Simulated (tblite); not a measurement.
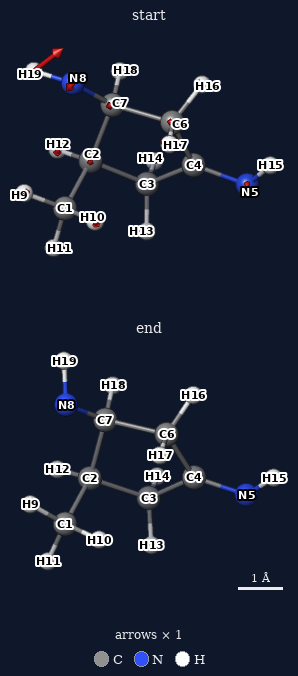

The structure of C6H11N2 (multiplicity 2) before (top) and after (bottom) a relaxation, at one scale. The red arrows give the displacements, at their true length.

A ball-and-stick model, seen at a tilt.

Theory: GFN2-xTB geometry optimisation, gas phase (tblite 0.8.0). 

> Describe what moved and what it gained.

The atom that moves furthest after the best rigid fit is H19 (0.99 Å). By element the largest moves are H 0.99 Å, N 0.27 Å, C 0.19 Å. Near-neighbour distances that change, for instance: C7–N8 1.458 → 1.389 Å, C4–N5 1.301 → 1.253 Å, C6–C7 1.531 → 1.563 Å, C7–H18 1.091 → 1.107 Å. Among the angles between lasting bonds that change: C4–N5–H15 107.9° → 116.7°, C7–C6–H17 113.6° → 108.7°, N8–C7–H18 110.1° → 114.9°. Groups turn about C7–N8 by about 85°. After 113 geometry steps the energy has fallen by 0.312 eV.

Cost: the GFN2-xTB geometry optimisation behind this (19 atoms in its input) needed 0.6 s of wall time on one thread of Arm Neoverse V2, with a peak memory of 0.18 GiB. The host was shared with other jobs, which can slow a run.
